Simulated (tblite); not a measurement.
C3H8Sn: geometry relaxation

- system: C3H8Sn
- method: GFN2-xTB geometry optimisation, gas phase (tblite 0.8.0)

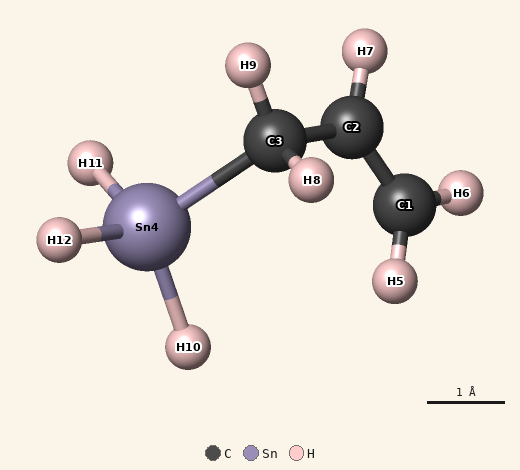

Fig. 1: The structure as given in the input (ball-and-stick view, seen at a tilt; atoms are numbered from 1 in the order of the input). Sticks mark near contacts.

The input
```
{"job": {"xc": "GFN2-xTB", "basis": "xTB", "kind": "relax"}, "charge": 0, "multiplicity": 1}
C     -1.704800    -0.621600     0.524600
C     -0.838900     0.297700     0.939000
C      0.086800     1.001800    -0.001400
Sn     1.533300    -0.344500    -0.823000
H     -1.786300    -0.881000    -0.518800
H     -2.375000    -1.111300     1.233100
H     -0.795200     0.547400     2.000800
H     -0.504000     1.464700    -0.826000
H      0.621300     1.809900     0.534500
H      0.707900    -1.628200    -1.683600
H      2.462200    -1.048600     0.493200
H      2.593900     0.513100    -1.898600
```

The first line tells a small driver script what to run in tblite; the rest is the geometry in Å.

Command:
```bash
OMP_NUM_THREADS=1 python <driver script> task.json out
```

What the program printed
```
step      E/eV     max force
  0    -340.68102    1.197
  1    -340.73341    0.610
  2    -340.76603    0.453
  3    -340.78100    0.515
  4    -340.79863    0.457
  5    -340.81506    0.365
  6    -340.82002    0.218
  7    -340.82266    0.187
  8    -340.82423    0.152
  9    -340.82600    0.107
 10    -340.82741    0.118
 11    -340.82873    0.101
 12    -340.83017    0.121
 13    -340.83172    0.119
 14    -340.83294    0.101
 15    -340.83371    0.066
 16    -340.83424    0.078
 17    -340.83474    0.069
 18    -340.83534    0.084
 19    -340.83606    0.090
 20    -340.83699    0.081
 21    -340.83825    0.107
 22    -340.83996    0.142
 23    -340.84207    0.137
 24    -340.84438    0.138
 25    -340.84650    0.134
 26    -340.84823    0.107
 27    -340.85004    0.118
 28    -340.85241    0.165
 29    -340.85534    0.155
 30    -340.85797    0.130
 31    -340.85987    0.106
 32    -340.86133    0.171
 33    -340.86271    0.128
 34    -340.86408    0.101
 35    -340.86652    0.109
 36    -340.86814    0.111
 37    -340.87077    0.134
 38    -340.87212    0.096
 39    -340.87306    0.073
 40    -340.87389    0.083
 41    -340.87489    0.141
 42    -340.87601    0.156
 43    -340.87721    0.108
 44    -340.87808    0.084
 45    -340.87855    0.045
 46    -340.87890    0.052
 47    -340.87938    0.066
 48    -340.87990    0.065
 49    -340.88035    0.056
 50    -340.88062    0.049
 51    -340.88081    0.040
 52    -340.88101    0.048
 53    -340.88123    0.036
 54    -340.88140    0.030
 55    -340.88148    0.023
 56    -340.88153    0.026
 57    -340.88158    0.026
 58    -340.88163    0.015
 59    -340.88167    0.014
 60    -340.88169    0.011
 61    -340.88170    0.012
 62    -340.88171    0.010
 63    -340.88172    0.005
 64    -340.88172    0.004
 65    -340.88172    0.003
 66    -340.88173    0.003
 67    -340.88173    0.004
 68    -340.88173    0.004
 69    -340.88173    0.003
 70    -340.88173    0.003
 71    -340.88173    0.004
 72    -340.88174    0.005
 73    -340.88174    0.007
 74    -340.88174    0.008
 75    -340.88175    0.006
 76    -340.88175    0.008
 77    -340.88176    0.008
 78    -340.88177    0.013
 79    -340.88178    0.018
 80    -340.88180    0.016
 81    -340.88181    0.009
 82    -340.88182    0.009
 83    -340.88183    0.009
 84    -340.88184    0.017
 85    -340.88187    0.023
 86    -340.88190    0.022
 87    -340.88192    0.012
 88    -340.88193    0.006
 89    -340.88194    0.007
 90    -340.88194    0.008
 91    -340.88195    0.008
 92    -340.88195    0.005
 93    -340.88196    0.004
 94    -340.88196    0.003
 95    -340.88196    0.004
 96    -340.88196    0.003
 97    -340.88196    0.004
 98    -340.88196    0.003
 99    -340.88197    0.003
```

Trajectory as extended XYZ (Å, eV, eV/Å), 12 frames, from step=0 to step=99
```
12
Properties=species:S:1:pos:R:3:forces:R:3 step=0 energy=-340.68102
C    -1.7048   -0.6216    0.5246   -0.0690   0.1850   0.5880
C    -0.8389    0.2977    0.9390   -0.2060  -0.2240  -0.1870
C     0.0868    1.0018   -0.0014   -0.6890   0.8900   0.4070
Sn    1.5333   -0.3445   -0.8230    0.4990  -0.6070  -0.1640
H    -1.7863   -0.8810   -0.5188   -0.0590  -0.0450   0.0870
H    -2.3750   -1.1113    1.2331    0.2530   0.1510  -0.4270
H    -0.7952    0.5474    2.0008    0.1550  -0.0270  -0.3960
H    -0.5040    1.4647   -0.8260    0.4870  -0.3020   0.5220
H     0.6213    1.8099    0.5345   -0.2950  -0.3280  -0.3600
H     0.7079   -1.6282   -1.6836    0.4210   0.4210   0.2970
H     2.4622   -1.0486    0.4932   -0.3020   0.2030  -0.6030
H     2.5939    0.5131   -1.8986   -0.1950  -0.3160   0.2370
12
Properties=species:S:1:pos:R:3:forces:R:3 step=9 energy=-340.82600
C    -1.7234   -0.6119    0.5366    0.0050   0.0020  -0.0120
C    -0.8492    0.2963    0.9353   -0.0620  -0.0010   0.0170
C     0.0678    1.0170    0.0172   -0.0550  -0.0540   0.0520
Sn    1.5360   -0.3361   -0.8153    0.0640  -0.0850   0.0150
H    -1.8086   -0.8828   -0.5054   -0.0430   0.0390   0.0490
H    -2.3818   -1.1189    1.2202    0.0110   0.0310   0.0020
H    -0.7652    0.5484    1.9841    0.0120  -0.0380  -0.0210
H    -0.4778    1.4504   -0.8150   -0.0670   0.0400  -0.0620
H     0.5928    1.8160    0.5298   -0.0180   0.0830   0.0450
H     0.7970   -1.5753   -1.6419    0.0390   0.0010  -0.0060
H     2.4386   -1.0399    0.3900    0.0400  -0.0210  -0.0260
H     2.5750    0.4359   -1.8617    0.0760   0.0020  -0.0530
12
Properties=species:S:1:pos:R:3:forces:R:3 step=18 energy=-340.83534
C    -1.7457   -0.6007    0.5423   -0.0050  -0.0190  -0.0120
C    -0.8579    0.2956    0.9366    0.0040  -0.0400   0.0180
C     0.0531    1.0216    0.0199   -0.0070  -0.0250   0.0060
Sn    1.5595   -0.3267   -0.8110   -0.0020  -0.0520   0.0400
H    -1.8549   -0.8580   -0.4995   -0.0400   0.0290   0.0070
H    -2.3905   -1.1121    1.2352   -0.0080   0.0250  -0.0030
H    -0.7534    0.5237    1.9882    0.0260  -0.0100   0.0060
H    -0.4935    1.4431   -0.8194   -0.0270  -0.0350  -0.0720
H     0.5509    1.8385    0.5329    0.0530   0.0170   0.0140
H     0.8365   -1.5763   -1.6455    0.0020   0.0310   0.0110
H     2.4816   -1.0622    0.3695   -0.0100   0.0420  -0.0120
H     2.6154    0.4128   -1.8751    0.0160   0.0370  -0.0010
12
Properties=species:S:1:pos:R:3:forces:R:3 step=27 energy=-340.85004
C    -1.8088   -0.5640    0.5560   -0.0640   0.0780   0.0010
C    -0.8438    0.2575    0.9366    0.0080  -0.1060   0.0100
C     0.0471    0.9801    0.0017   -0.0220  -0.0310  -0.0050
Sn    1.6186   -0.3114   -0.7946   -0.0320  -0.0900   0.0700
H    -2.0335   -0.7399   -0.4848    0.0650   0.0190   0.0240
H    -2.4387   -1.0677    1.2681    0.0060  -0.0020   0.0120
H    -0.6618    0.4150    1.9914    0.0650  -0.0280  -0.0300
H    -0.5152    1.3119   -0.8666   -0.0010   0.0880  -0.0560
H     0.5088    1.8397    0.4771   -0.0290   0.0440  -0.0030
H     0.8843   -1.5414   -1.6420    0.0510  -0.0380   0.0020
H     2.5704   -1.0263    0.3749   -0.0410   0.0050  -0.0030
H     2.6738    0.4457   -1.8438   -0.0060   0.0610  -0.0230
12
Properties=species:S:1:pos:R:3:forces:R:3 step=36 energy=-340.86814
C    -1.8789   -0.5084    0.5808    0.0300   0.0550  -0.0160
C    -0.8172    0.2030    0.9221   -0.0380  -0.0040   0.0400
C     0.0321    0.9416   -0.0386   -0.0260  -0.0510   0.0390
Sn    1.6599   -0.3132   -0.7761   -0.0740  -0.0320   0.0760
H    -2.1808   -0.5843   -0.4517   -0.0560  -0.0030   0.0230
H    -2.4908   -1.0193    1.3062    0.0770   0.0100  -0.0490
H    -0.5139    0.2630    1.9592    0.0020  -0.0070  -0.0220
H    -0.5381    1.2272   -0.9210   -0.0070   0.0180   0.0250
H     0.4424    1.8389    0.4187    0.0220  -0.0270  -0.0340
H     0.9890   -1.5681   -1.6386    0.0540  -0.0260  -0.0020
H     2.6171   -0.9974    0.4084   -0.0490   0.0270  -0.0140
H     2.6803    0.5163   -1.7955    0.0630   0.0390  -0.0660
12
Properties=species:S:1:pos:R:3:forces:R:3 step=45 energy=-340.87855
C    -1.9290   -0.4547    0.6001    0.0230  -0.0270   0.0000
C    -0.8072    0.1717    0.9107    0.0070  -0.0270   0.0030
C     0.0154    0.9125   -0.0671    0.0050  -0.0270   0.0110
Sn    1.6789   -0.3098   -0.7785   -0.0230  -0.0210   0.0170
H    -2.3188   -0.4405   -0.4049   -0.0180   0.0060   0.0140
H    -2.4955   -1.0033    1.3315   -0.0300   0.0120   0.0060
H    -0.4279    0.1342    1.9237    0.0090   0.0220  -0.0310
H    -0.5753    1.1768   -0.9420    0.0180   0.0390   0.0130
H     0.4312    1.8191    0.3674   -0.0240  -0.0090  -0.0020
H     1.1237   -1.6200   -1.6405    0.0010   0.0050  -0.0270
H     2.6095   -0.9523    0.4463    0.0010   0.0440   0.0060
H     2.6962    0.5657   -1.7728    0.0300  -0.0170  -0.0110
12
Properties=species:S:1:pos:R:3:forces:R:3 step=54 energy=-340.88140
C    -1.9518   -0.4407    0.6133    0.0050   0.0060  -0.0030
C    -0.8030    0.1473    0.8990   -0.0100  -0.0080   0.0180
C     0.0096    0.8952   -0.0822   -0.0070  -0.0110   0.0170
Sn    1.6898   -0.3097   -0.7848   -0.0070   0.0040   0.0030
H    -2.3812   -0.3852   -0.3737    0.0070  -0.0080  -0.0140
H    -2.5144   -0.9876    1.3492    0.0010   0.0110   0.0210
H    -0.3926    0.0839    1.8987   -0.0030  -0.0130  -0.0270
H    -0.5858    1.1674   -0.9511    0.0140   0.0120   0.0030
H     0.4184    1.8011    0.3611   -0.0010  -0.0060  -0.0140
H     1.1743   -1.6305   -1.6577    0.0030   0.0060   0.0110
H     2.6146   -0.9042    0.4676   -0.0100   0.0020  -0.0020
H     2.7232    0.5623   -1.7654    0.0090   0.0050  -0.0130
12
Properties=species:S:1:pos:R:3:forces:R:3 step=63 energy=-340.88172
C    -1.9551   -0.4395    0.6139    0.0030   0.0020   0.0020
C    -0.8029    0.1428    0.8965    0.0000   0.0020   0.0020
C     0.0094    0.8927   -0.0833    0.0010  -0.0010   0.0010
Sn    1.6915   -0.3069   -0.7870   -0.0030   0.0000  -0.0020
H    -2.3861   -0.3851   -0.3726   -0.0010   0.0010  -0.0010
H    -2.5171   -0.9795    1.3556   -0.0030  -0.0030  -0.0010
H    -0.3892    0.0730    1.8938    0.0000   0.0000  -0.0050
H    -0.5851    1.1702   -0.9511    0.0030   0.0000   0.0020
H     0.4187    1.7975    0.3616   -0.0020  -0.0030   0.0000
H     1.1796   -1.6310   -1.6557    0.0010   0.0000   0.0050
H     2.6100   -0.8972    0.4708    0.0010  -0.0010   0.0010
H     2.7274    0.5625   -1.7687    0.0000   0.0010  -0.0030
12
Properties=species:S:1:pos:R:3:forces:R:3 step=72 energy=-340.88174
C    -1.9565   -0.4386    0.6142    0.0020   0.0000   0.0000
C    -0.8030    0.1416    0.8957    0.0020   0.0030   0.0030
C     0.0094    0.8919   -0.0836    0.0010   0.0000   0.0000
Sn    1.6927   -0.3062   -0.7870   -0.0040  -0.0020  -0.0020
H    -2.3890   -0.3819   -0.3714   -0.0010   0.0000  -0.0020
H    -2.5183   -0.9794    1.3556    0.0000   0.0000   0.0000
H    -0.3875    0.0703    1.8921   -0.0020  -0.0030   0.0000
H    -0.5845    1.1695   -0.9516    0.0010   0.0020   0.0000
H     0.4181    1.7965    0.3622   -0.0010  -0.0010  -0.0010
H     1.1812   -1.6321   -1.6529    0.0010   0.0010   0.0020
H     2.6113   -0.8958    0.4709    0.0040   0.0010   0.0020
H     2.7274    0.5636   -1.7702   -0.0020  -0.0010   0.0000
12
Properties=species:S:1:pos:R:3:forces:R:3 step=81 energy=-340.88181
C    -1.9602   -0.4358    0.6100   -0.0020   0.0000   0.0020
C    -0.8038    0.1376    0.8931    0.0030   0.0020   0.0040
C     0.0112    0.8920   -0.0809   -0.0010  -0.0040   0.0000
Sn    1.6942   -0.3062   -0.7848    0.0030   0.0040   0.0040
H    -2.3966   -0.3698   -0.3732    0.0010   0.0010  -0.0070
H    -2.5209   -0.9801    1.3497   -0.0040  -0.0020  -0.0020
H    -0.3876    0.0547    1.8881    0.0060   0.0040   0.0050
H    -0.5800    1.1734   -0.9496   -0.0020   0.0010   0.0030
H     0.4191    1.7948    0.3696   -0.0010  -0.0070  -0.0020
H     1.1808   -1.6417   -1.6341    0.0000  -0.0020  -0.0010
H     2.6286   -0.8801    0.4698   -0.0040   0.0030  -0.0030
H     2.7163    0.5603   -1.7836    0.0000  -0.0010  -0.0030
12
Properties=species:S:1:pos:R:3:forces:R:3 step=90 energy=-340.88194
C    -1.9594   -0.4370    0.6000    0.0010   0.0020   0.0030
C    -0.8053    0.1358    0.8942    0.0010   0.0000   0.0030
C     0.0150    0.8947   -0.0718    0.0000  -0.0020   0.0010
Sn    1.6919   -0.3063   -0.7841    0.0050   0.0050   0.0040
H    -2.3885   -0.3662   -0.3862    0.0040   0.0020  -0.0030
H    -2.5257   -0.9858    1.3321   -0.0010   0.0000   0.0010
H    -0.3944    0.0491    1.8913   -0.0030  -0.0010   0.0000
H    -0.5739    1.1883   -0.9379    0.0000  -0.0010   0.0000
H     0.4289    1.7902    0.3875   -0.0050   0.0000   0.0000
H     1.1708   -1.6563   -1.6041   -0.0010  -0.0060  -0.0030
H     2.6475   -0.8556    0.4655   -0.0020   0.0010  -0.0040
H     2.6943    0.5485   -1.8126    0.0010  -0.0010  -0.0010
12
Properties=species:S:1:pos:R:3:forces:R:3 step=99 energy=-340.88197
C    -1.9605   -0.4356    0.5987    0.0010   0.0000   0.0010
C    -0.8054    0.1340    0.8949    0.0000   0.0000   0.0010
C     0.0155    0.8941   -0.0698   -0.0010   0.0000   0.0000
Sn    1.6928   -0.3055   -0.7843    0.0000   0.0000   0.0020
H    -2.3881   -0.3610   -0.3880    0.0000   0.0000   0.0000
H    -2.5286   -0.9853    1.3288   -0.0010   0.0010   0.0000
H    -0.3950    0.0442    1.8919   -0.0010   0.0000  -0.0010
H    -0.5734    1.1882   -0.9357    0.0000   0.0000  -0.0010
H     0.4278    1.7896    0.3906    0.0010  -0.0010   0.0000
H     1.1717   -1.6603   -1.5976    0.0000  -0.0010  -0.0010
H     2.6534   -0.8492    0.4635    0.0000   0.0000   0.0010
H     2.6911    0.5461   -1.8190    0.0000   0.0020  -0.0020
```

Key numbers

| quantity | value |
| --- | --- |
| outcome | converged |
| total energy | −340.8820 eV |
| hardware | 1 CPU thread, shared host |
| peak memory | 0.18 GiB |

Time and hardware: the GFN2-xTB geometry optimisation behind this (12 atoms in its input) took 0.43 s of wall time on one thread of Arm Neoverse V1. The machine was shared, so the time is rough.
